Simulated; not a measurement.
# BClH5NSi: what the fields show

```xyz
9

B    -0.4241    1.4904   -0.6576
Si   -0.1831   -0.3964   -0.2172
N     0.0833   -1.0560    1.3195
Cl    0.1394   -1.9908   -1.5089
H    -1.1599    1.6090   -1.6148
H    -0.7747    2.0059    0.3905
H     0.7585    1.7103   -0.9283
H     0.3574   -2.0156    1.5123
H    -0.0078   -0.4854    2.1563
```

The calculation used RKS B3LYP/def2-SVP.

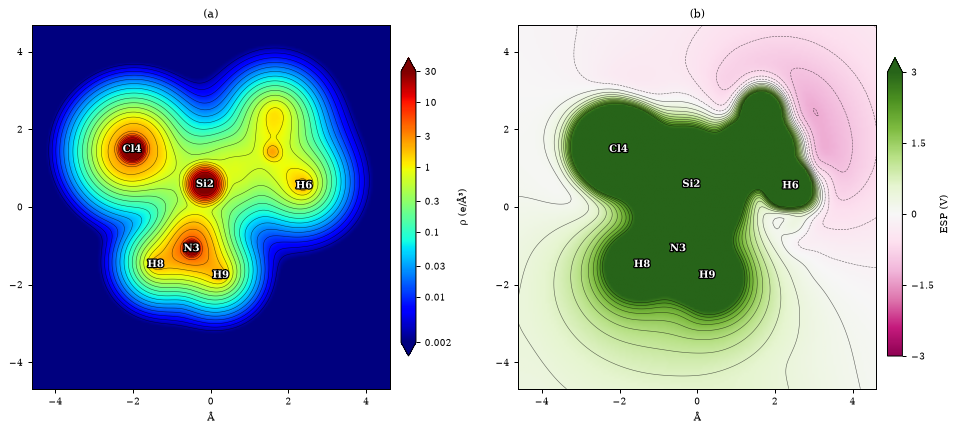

Figure 1. (a) total electron density; (b) molecular electrostatic potential on the plane of atoms H8, N3 and H9.

Interpret the plot.

Answer. The plane passes through Si, N, Cl and H nuclei. Si–N (1.69 Å): ρ at the midpoint is about 1.1 e/Å³. Si–Cl (2.08 Å): ρ at the midpoint is about 0.83 e/Å³. N–H (1.02 Å): the density is about 2.8 e/Å³ at the midpoint. In this plane, outside the dense part of the molecule, the potential is most negative (−1.3 V) near H5, which lies off the plane.

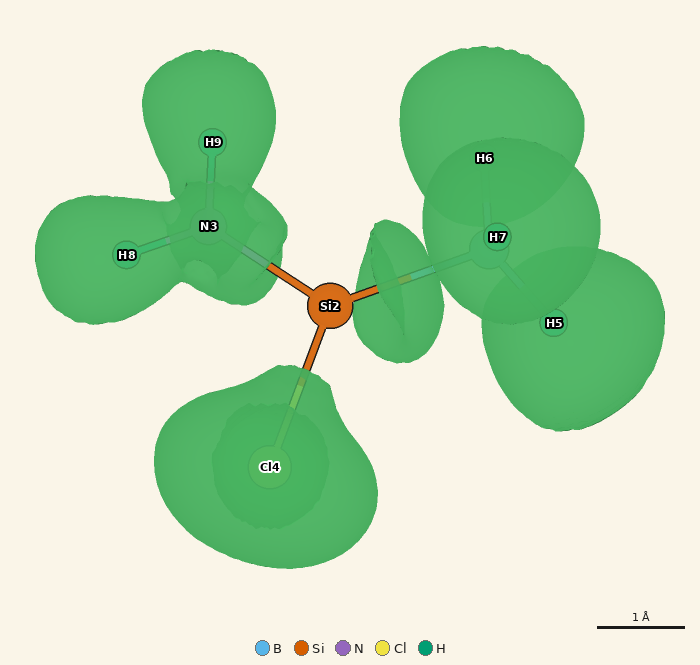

Figure 2. Isosurface of the ELF at 0.75 (green), seen at a tilt. Only the valence region is drawn (cores and ρ < 0.01 e/Å³ removed).

Identify the bonds, lone pairs and shells in this picture.

Answer. The ELF exceeds this value in one region between bonded B–Si atoms (shared pairs), three regions around hydrogen nuclei, one region on Cl in which the atom's valence shell and bonds are merged and one joined region spread over several atoms (H, N), in which their bonds and any lone pairs are merged. Profiles from the grid: Si–N (1.69 Å): the ELF peaks at about 0.90 between the atoms (a polar covalent bond). Si–B (1.95 Å): the ELF peaks at about 0.95 between the atoms: a shared electron pair.

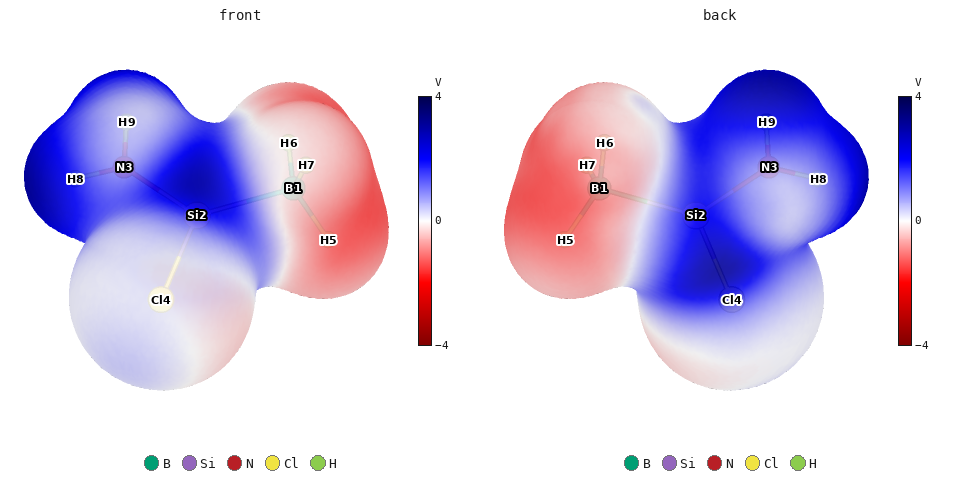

Figure 3. The molecular electrostatic potential painted on the density surface at 0.004 e/bohr³, seen from the front and from behind; the colour scale runs from red (negative) to blue (positive).

Which sites attract a positive test charge, and which a negative one?

Answer. A positive charge is drawn to the negative regions and a negative charge to the positive ones. The most negative region (about −1.4 V) lies over H5, the most positive (about +3.0 V) over Si2, H8 and H9. Cl4 shows a σ-hole: about +0.4 V at the tip opposite its bond, against about 0.0 V on its flanks.

Timing: the B3LYP/def2-SVP relaxation behind this (9 atoms in its input) needed 28 s of wall time on 2 threads of Intel Xeon Platinum 8488C (Sapphire Rapids), with a peak memory of 0.19 GiB. The command was `dft run input.yaml --threads 2 --pin off --max-ram 3072MiB --backend cpu --events-out ev --progress --plain --runs-dir out`. The host was shared, so the time is rough. The program was a development build.
